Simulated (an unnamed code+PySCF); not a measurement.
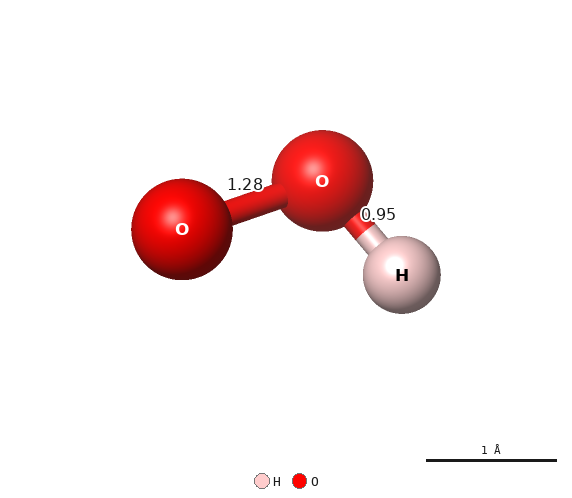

The species is neutral and a spin doublet. Geometry: a fixed input geometry, not necessarily a minimum. Basis: cc-pVTZ. Computed at fixed atoms with the unnamed code. R, U and RO name restricted, unrestricted and restricted open-shell orbitals; core potentials come with def2 and Stuttgart sets past Kr, some runs use density fitting (about 1 meV), and each entry rests on the lowest determinant that the runs found.

```xyz
3
charge 0, multiplicity 2
H     0.0075    0.3986    0.3637
O     0.0066    0.6362    1.2877
O    -0.0078   -0.4751    1.9312
```

Give total energies (hartree), correlation energies and ⟨S²⟩ of the determinant for RO-CCSD(T) (2 frozen); RO-MP2 (2 frozen); U-MP2 (2 frozen).

| method | energy (Eh) | correlation (mEh) | ⟨S²⟩ |
| --- | --- | --- | --- |
| U-MP2 (2 frozen) | -150.6788 | -441.1 | 0.76 |
| RO-MP2 (2 frozen) | -150.6794 | -448.8 | 0.75 |
| RO-CCSD(T) (2 frozen) | -150.7103 | -479.6 | 0.75 |
